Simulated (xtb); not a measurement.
**C2H6N2Si: energy and gradient calculation**

The run: energy and gradient calculation of C2H6N2Si, SMILES CN=C1N[SiH2]1. Method and program: GFN2-xTB (xtb 6.7.1).

The geometry was optimised with GFN2-xTB.

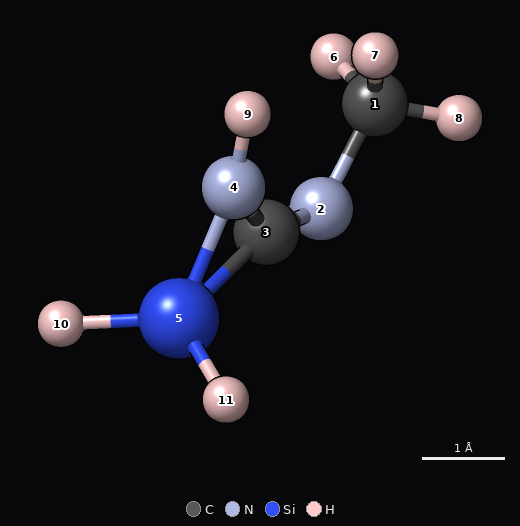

**Figure 1.** The structure as given in the input (ball-and-stick view, seen at a tilt; atoms are numbered from 1 in the order of the input). Bond lengths as drawn: C–H 1.09 to 1.10 Å, C–N 1.25 to 1.45 Å, C–Si 1.85 Å, H–N 1.01 Å, H–Si 1.45 Å and N–Si 1.74 Å.

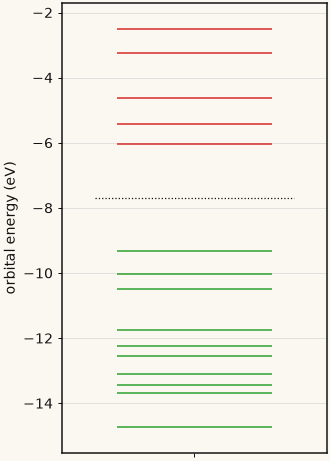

**Figure 2.** Orbital energies near the frontier; the dotted line parts filled from empty levels, and levels within 0.02 eV of each other stand side by side. Highest filled −9.32 eV, lowest empty −6.04 eV, 3.28 eV apart.

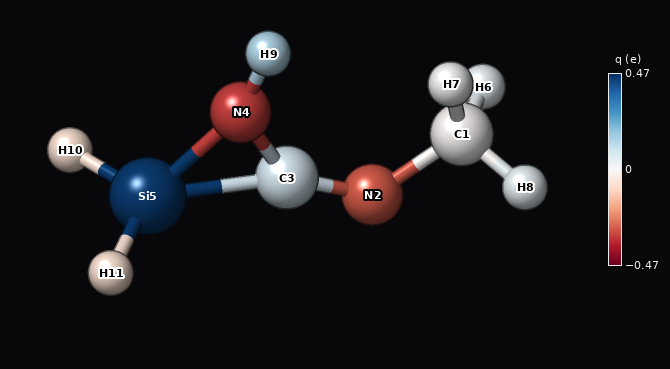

**Figure 3.** Mulliken charges, as the colour of each atom (ball-and-stick view, seen at a tilt; atoms are numbered from 1 in the order of the input). By element: C −0.01 to +0.08, N −0.32 to −0.28, Si +0.45 and H −0.07 to +0.14 e.

The input that produced these results follows, with the program's output.

## Input file (mol.coord)
```
$coord
     -3.496787015530     -0.808179171719      1.233651008678  c
     -1.524215297601     -1.719707465193     -0.421881357323  n
      0.512833875701     -0.561777782329     -0.643980868750  c
      1.725905766882      1.591659622989      0.247176177101  n
      3.733002781108      0.066801818506     -1.853896917303  si
     -3.659492434860     -2.100128231342      2.834456906110  h
     -3.180579143096      1.110648735226      1.949384778380  h
     -5.270843004067     -0.855592400186      0.185835667096  h
      1.198369821931      2.936634397668      1.489538823214  h
      5.944171319533     -1.119265886355     -0.733157044571  h
      4.141032445937      1.351210870891     -4.248387787077  h
$end
```

## File .CHRG
```
0
```

## File .UHF
```
0
```

Command:
```bash
xtb mol.coord --json --grad > mol.out
```

## What the program printed
```
* xtb version 6.7.1
   ID    Z sym.   atoms
    1    6 c      1, 3
    2    7 n      2, 4
    3   14 si     5
    4    1 h      6-11

           -------------------------------------------------
          |                Calculation Setup                |
           -------------------------------------------------

          program call               : xtb mol.coord --json --grad
          coordinate file            : mol.coord
          omp threads                :                     1

           -------------------------------------------------
          |                 G F N 2 - x T B                 |
           -------------------------------------------------

      * Hamiltonian:
        H0-scaling (s, p, d)           1.850000    2.230000    2.230000
        zeta-weighting                 0.500000
      * Dispersion:
        s8                             2.700000
        a1                             0.520000
        a2                             5.000000
        s9                             5.000000
      * Repulsion:
        kExp                           1.500000    1.000000
        rExp                           1.000000
      * Coulomb:
        alpha                          2.000000
        third order                    shell-resolved
        anisotropic                    true
        a3                             3.000000
        a5                             4.000000
        cn-shift                       1.200000
        cn-exp                         4.000000
        max-rad                        5.000000

          ...................................................
          :                      SETUP                      :
          :.................................................:
          :  # basis functions                  32          :
          :  # atomic orbitals                  31          :
          :  # shells                           17          :
          :  # electrons                        28          :
          :  max. iterations                   250          :
          :  Hamiltonian                  GFN2-xTB          :
          :  restarted?                      false          :
          :  GBSA solvation                  false          :
          :  PC potential                    false          :
          :  electronic temp.          300.0000000     K    :
          :  accuracy                    1.0000000          :
          :  -> integral cutoff          0.2500000E+02      :
          :  -> integral neglect         0.1000000E-07      :
          :  -> SCF convergence          0.1000000E-05 Eh   :
          :  -> wf. convergence          0.1000000E-03 e    :
          :  Broyden damping             0.4000000          :
          :  net charge                          0          :
          :  unpaired electrons                  0          :
          ...................................................

 iter      E             dE          RMSdq      gap      omega  full diag
   1    -15.0032579 -0.150033E+02  0.489E+00    4.00       0.0  T
   2    -15.0443836 -0.411258E-01  0.260E+00    2.92       1.0  T
   3    -15.0466768 -0.229319E-02  0.218E+00    3.63       1.0  T
   4    -15.0603042 -0.136274E-01  0.611E-01    3.36       1.0  T
   5    -15.0604280 -0.123750E-03  0.455E-01    3.29       1.0  T
   6    -15.0608901 -0.462147E-03  0.138E-01    3.30       1.0  T
   7    -15.0609480 -0.578288E-04  0.434E-02    3.27       1.0  T
   8    -15.0609487 -0.777146E-06  0.326E-02    3.29       1.0  T
   9    -15.0609511 -0.237082E-05  0.139E-02    3.28       2.2  T
  10    -15.0609518 -0.657942E-06  0.408E-03    3.28       7.4  T
  11    -15.0609518 -0.662934E-07  0.184E-03    3.28      16.4  T
  12    -15.0609518 -0.129195E-07  0.180E-04    3.28     167.3  T
  13    -15.0609518 -0.976108E-11  0.905E-05    3.28     333.2  T

   *** convergence criteria satisfied after 13 iterations ***

         #    Occupation            Energy/Eh            Energy/eV
      -------------------------------------------------------------
         1        2.0000           -0.7401660             -20.1409
       ...           ...                  ...                  ...
         8        2.0000           -0.4811362             -13.0924
         9        2.0000           -0.4606205             -12.5341
        10        2.0000           -0.4503438             -12.2545
        11        2.0000           -0.4312867             -11.7359
        12        2.0000           -0.3860647             -10.5054
        13        2.0000           -0.3690918             -10.0435
        14        2.0000           -0.3426366              -9.3236 (HOMO)
        15                         -0.2220970              -6.0436 (LUMO)
        16                         -0.1990195              -5.4156
        17                         -0.1697861              -4.6201
        18                         -0.1189251              -3.2361
        19                         -0.0923058              -2.5118
       ...                                ...                  ...
        31                          0.7879373              21.4409
      -------------------------------------------------------------
                  HL-Gap            0.1205397 Eh            3.2801 eV
             Fermi-level           -0.2823668 Eh           -7.6836 eV

 SCC (total)                   0 d,  0 h,  0 min,  0.004 sec
 SCC setup                      ...        0 min,  0.000 sec (  1.473%)
 Dispersion                     ...        0 min,  0.000 sec (  0.902%)
 classical contributions        ...        0 min,  0.000 sec (  0.295%)
 integral evaluation            ...        0 min,  0.001 sec ( 17.803%)
 iterations                     ...        0 min,  0.002 sec ( 49.205%)
 molecular gradient             ...        0 min,  0.001 sec ( 28.871%)
 printout                       ...        0 min,  0.000 sec (  1.131%)

         :::::::::::::::::::::::::::::::::::::::::::::::::::::
         ::                     SUMMARY                     ::
         :::::::::::::::::::::::::::::::::::::::::::::::::::::
         :: total energy             -14.861420888530 Eh    ::
         :: gradient norm              0.000964995116 Eh/a0 ::
         :: HOMO-LUMO gap              3.280051304369 eV    ::
         ::.................................................::
         :: SCC energy               -15.060951543303 Eh    ::
         :: -> isotropic ES            0.032365814853 Eh    ::
         :: -> anisotropic ES          0.004804514554 Eh    ::
         :: -> anisotropic XC          0.011800356265 Eh    ::
         :: -> dispersion             -0.006252253135 Eh    ::
         :: repulsion energy           0.199530654773 Eh    ::
         :: add. restraining           0.000000000000 Eh    ::
         :: total charge              -0.000000000000 e     ::
         :::::::::::::::::::::::::::::::::::::::::::::::::::::

           -------------------------------------------------
          |                Property Printout                |
           -------------------------------------------------

    * Orbital Energies and Occupations

         #    Occupation            Energy/Eh            Energy/eV
      -------------------------------------------------------------
         1        2.0000           -0.7401660             -20.1409
         2        2.0000           -0.6206229             -16.8880
         3        2.0000           -0.5866221             -15.9628
         4        2.0000           -0.5834630             -15.8768
         5        2.0000           -0.5410733             -14.7234
         6        2.0000           -0.5032423             -13.6939
         7        2.0000           -0.4933442             -13.4246
         8        2.0000           -0.4811362             -13.0924
         9        2.0000           -0.4606205             -12.5341
        10        2.0000           -0.4503438             -12.2545
        11        2.0000           -0.4312867             -11.7359
        12        2.0000           -0.3860647             -10.5054
        13        2.0000           -0.3690918             -10.0435
        14        2.0000           -0.3426366              -9.3236 (HOMO)
        15                         -0.2220970              -6.0436 (LUMO)
        16                         -0.1990195              -5.4156
        17                         -0.1697861              -4.6201
        18                         -0.1189251              -3.2361
        19                         -0.0923058              -2.5118
        20                         -0.0637268              -1.7341
        21                          0.0512103               1.3935
        22                          0.1195127               3.2521
        23                          0.1772563               4.8234
        24                          0.1904596               5.1827
        25                          0.2178454               5.9279
       ...                                ...                  ...
        31                          0.7879373              21.4409
      -------------------------------------------------------------
                  HL-Gap            0.1205397 Eh            3.2801 eV
             Fermi-level           -0.2823668 Eh           -7.6836 eV

     #   Z          covCN         q      C6AA      α(0)
     1   6 c        3.712    -0.009    20.873     6.528
     2   7 n        1.819    -0.284    28.197     7.868
     3   6 c        2.733     0.078    26.245     8.387
     4   7 n        2.590    -0.322    28.309     7.902
     5  14 si       3.542     0.447   100.551    19.326
     6   1 h        0.924     0.037     2.495     2.470
     7   1 h        0.924     0.007     2.932     2.678
     8   1 h        0.924     0.039     2.458     2.452
     9   1 h        0.860     0.139     1.478     1.904
    10   1 h        0.921    -0.066     4.516     3.324
    11   1 h        0.921    -0.066     4.510     3.321

 Mol. C6AA /au·bohr⁶  :       1631.341025
 Mol. C8AA /au·bohr⁸  :      48769.987391
 Mol. α(0) /au        :         66.159942

Wiberg/Mayer (AO) data.
largest (>0.10) Wiberg bond orders for each atom

 ---------------------------------------------------------------------------
     #   Z sym  total        # sym  WBO       # sym  WBO       # sym  WBO
 ---------------------------------------------------------------------------
     1   6 c    3.991 --     2 n    1.004     7 h    0.979     8 h    0.976
                             6 h    0.972
     2   7 n    3.080 --     3 c    1.814     1 c    1.004     4 n    0.188
     3   6 c    3.926 --     2 n    1.814     4 n    1.144     5 si   0.848
     4   7 n    3.382 --     3 c    1.144     5 si   1.031     9 h    0.934
                             2 n    0.188
     5  14 si   3.763 --     4 n    1.031    10 h    0.874    11 h    0.874
                             3 c    0.848
     6   1 h    0.999 --     1 c    0.972
     7   1 h    1.000 --     1 c    0.979
     8   1 h    0.998 --     1 c    0.976
     9   1 h    0.981 --     4 n    0.934
    10   1 h    0.996 --     5 si   0.874
    11   1 h    0.996 --     5 si   0.874
 ---------------------------------------------------------------------------

Topologies differ in total number of bonds
Writing topology from bond orders to xtbtopo.mol

molecular dipole:
                 x           y           z       tot (Debye)
 q only:        0.752       0.259      -0.189
   full:        0.857       0.734       0.099       2.878
molecular quadrupole (traceless):
                xx          xy          yy          xz          yz          zz
 q only:        2.680      -0.859      -2.337      -3.250       0.562      -0.343
  q+dip:        3.646      -1.657      -3.665      -4.044      -0.336       0.019
   full:        3.380      -1.837      -3.491      -4.135       0.010       0.111

           -------------------------------------------------
          | TOTAL ENERGY              -14.861420888530 Eh   |
          | GRADIENT NORM               0.000964995116 Eh/α |
          | HOMO-LUMO GAP               3.280051304369 eV   |
           -------------------------------------------------

------------------------------------------------------------------------
------------------------------------------------------------------------
 total:
 *  cpu-time:     0 d,  0 h,  0 min,  0.010 sec
 * ratio c/w:     1.000 speedup
 SCF:
 *  cpu-time:     0 d,  0 h,  0 min,  0.004 sec
 * ratio c/w:     1.000 speedup
```

## Standard error
```
normal termination of xtb
```

## Summary

```tsv
quantity	value
outcome	converged
electrons treated	28
total energy	−14.861421 hartree
dispersion energy	−0.006252 hartree
basis functions	32
largest force	0.030 eV/Å
HOMO	−9.32 eV
LUMO	−6.04 eV
dipole moment	2.88 D
hardware	1 thread of Intel Xeon (Granite Rapids), 176 GiB of memory available, shared host
peak memory	0.074 GiB
```
